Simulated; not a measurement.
# ClFH4OSiSn: single point in a Gaussian basis in Python

A script is to give a single point in a Gaussian basis; the system is ClFH4OSiSn.

Computed with the Python package of the program. Level of theory: B3LYP/def2-SVP.

### 1 Starting point

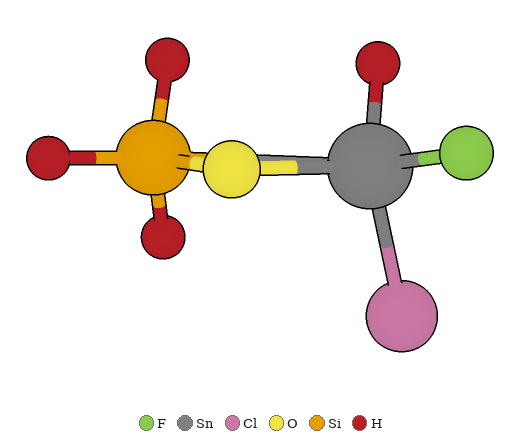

The starting structure, viewed from a chosen angle; fluorine green, tin grey, chlorine pink, oxygen yellow, silicon amber, hydrogen red.

No structure file is read: the coordinates are typed or built in the script.

### 2 The script

energy.py

```python
import logging
import sys

import dft

logging.basicConfig(stream=sys.stdout, format="[%(levelname)s] %(message)s")
log = logging.getLogger("dft_job")
log.setLevel(logging.INFO)

BASIS = "def2-SVP"
XC = "B3LYP"

GEOMETRY = """
F    -0.62360    1.11920   -2.94320
Sn   -0.73890    0.36420   -1.18530
Cl   -1.89270   -1.69770   -1.31390
O     1.18840    0.09370   -0.53030
Si    0.94920   -0.28170    1.12760
H    -1.59530    1.45720   -0.10250
H     0.34450    0.85990    1.84690
H     2.31710   -0.48900    1.71770
H     0.13980   -1.47200    1.36590
"""


def main() -> None:
    molecule = dft.Crystal.molecule()
    for line in GEOMETRY.strip().splitlines():
        symbol, *xyz = line.split()
        molecule = molecule.atom(symbol, [float(v) for v in xyz])

    calculation = molecule.calculation()
    calculation = calculation.basis(gaussian=BASIS).functional(XC)
    calculation = calculation.scf(lower_state_search="standard")
    result = calculation.run(threads=1, pin="off")
    data = result.report

    log.info(f"E = {data['free_energy_ev']:.6f} eV = {data['free_energy_ev'] / 27.211386246:.7f} Ha")
    print("converged:", data["converged"], " doubts:", data["published_state_doubts"] or "none")

    state = data["mean_field"]["state"]
    log.info(f"mean field: {state['energy']['hartree']:.7f} Ha, <S^2> = {abs(state['spin_squared']):.4f}, stability: {state.get('stability', {}).get('kind')}")


if __name__ == "__main__":
    main()
```

### 3 Launch

Command:

```bash
$ python energy.py
```

Standard output:

```text
[INFO] E = -31055.686853 eV = -1141.2754416 Ha
converged: True  doubts: none
[INFO] mean field: -1141.2754416 Ha, <S^2> = 0.0000, stability: minimum
```

It took 2 s on 1 thread of AMD EPYC 9B45 (Zen 5), shared host; peak memory 0.32 GiB.

### 4 The run's own record

The report of the run holds:

```
             item         value
SCF cycles in all            18
         orbitals           110
total energy (eV)  -31055.68685
```

### 5 The command-line twin

Run from a file, the same calculation prints its log.

input.yaml

```yaml
crystal:
  periodic: [false, false, false]
  atoms:
    - { symbol: F, position_ang: [-0.6236, 1.1192, -2.9432] }
    - { symbol: Sn, position_ang: [-0.7389, 0.3642, -1.1853] }
    - { symbol: Cl, position_ang: [-1.8927, -1.6977, -1.3139] }
    - { symbol: O, position_ang: [1.1884, 0.0937, -0.5303] }
    - { symbol: Si, position_ang: [0.9492, -0.2817, 1.1276] }
    - { symbol: H, position_ang: [-1.5953, 1.4572, -0.1025] }
    - { symbol: H, position_ang: [0.3445, 0.8599, 1.8469] }
    - { symbol: H, position_ang: [2.3171, -0.489, 1.7177] }
    - { symbol: H, position_ang: [0.1398, -1.472, 1.3659] }
basis:
  gaussian: { orbitals: def2-SVP }
hamiltonian:
  xc: b3lyp
scf:
  lower_state_search: standard
```

Command:

```bash
$ dft run input.yaml --threads 1 --pin off --max-ram 4096MiB --backend cpu --events-out ev --progress --plain --runs-dir out
```

Standard output:

```text
Warning: RAYON_NUM_THREADS=1 ignored (pool sized by the plan → 1); use --threads N
Engine: dft, x86_64-unknown-linux-gnu
Functional definition: B3LYP
  parameter a0 = 0.2
  parameter ax = 0.72
  parameter ac = 0.81
  exchange = (1 - a0 - ax)*slater_x + ax*b88_x + a0*exact_x
  correlation = (1 - ac)*vwn_rpa_c + ac*lyp_c
1123 factors; integrals over basis functions are off by at most 1.1e-3 eV
mean field evaluation 1: about -31048.0688 eV, gradient 6.4e1 eV
mean field evaluation 2: about -31001.4855 eV, gradient 1.6e2 eV
mean field evaluation 4: about -31055.2050 eV, gradient 1.5e1 eV
mean field evaluation 8: about -31055.6840 eV, gradient 1.0e0 eV
mean field evaluation 16: about -31055.6866 eV, gradient 1.0e-4 eV
mean field -31055.68657134 eV, -1141.2754311963 hartree, gradient 1.3e-5 eV, S^2 0.000000; 0 other end points of the search recorded, 0 dependent functions left out
reference -31055.68685318 eV, -1141.2754415539 hartree; 37, 37 occupied and 73, 73 virtual orbitals, 1123 factors
Total energy: -31055.68685318 eV, -1141.2754415539 hartree
```

Run time: 1.8 s. Hardware: 1 thread of AMD EPYC 9B45 (Zen 5), shared host; peak memory 0.26 GiB.

Script and command line differ by 0.000 meV in the energy.

### 6 Outcome

| quantity | value |
| --- | --- |
| total energy | -31055.6869 eV |

What this shows: The run converged in 18 cycles with 110 orbitals. Notes:
- The settings weren't tested for convergence.
- The geometry is a force-field or estimated start, not a minimum of this method, and the basis set is short of its limit.
- def2 sets replace the cores of elements past krypton by effective core potentials.
- b3lyp holds the VWN-RPA fit, as in Gaussian; the form of ORCA and Turbomole is b3lyp5.
